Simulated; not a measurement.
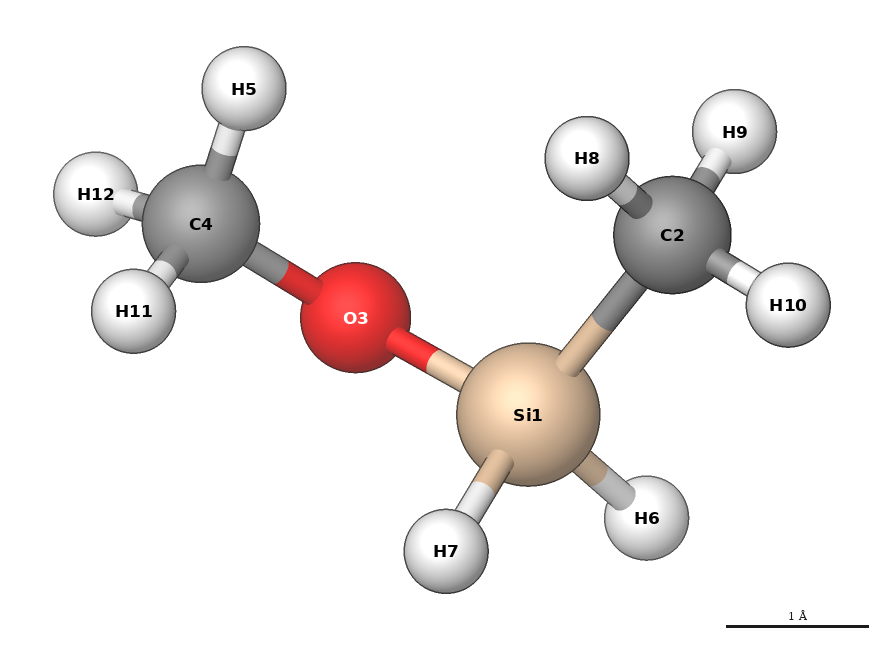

Computed geometry: PBE0-D4/def2-TZVP optimisation.

Give the bond lengths.

| bond | length (Å) |
| --- | --- |
| Si1–C2 | 1.864 |
| Si1–O3 | 1.646 |
| Si1–H6 | 1.483 |
| Si1–H7 | 1.494 |
| C2–H8 | 1.093 |
| C2–H9 | 1.093 |
| C2–H10 | 1.094 |
| O3–C4 | 1.406 |
| C4–H5 | 1.096 |
| C4–H11 | 1.097 |
| C4–H12 | 1.092 |

Timing: the PBE0-D4/def2-TZVP run behind this (12 atoms in its input) took 3.2 min of wall time on 4 threads of Intel Xeon at 2.5 GHz. The host was shared, so the time is rough. The program was a development build.
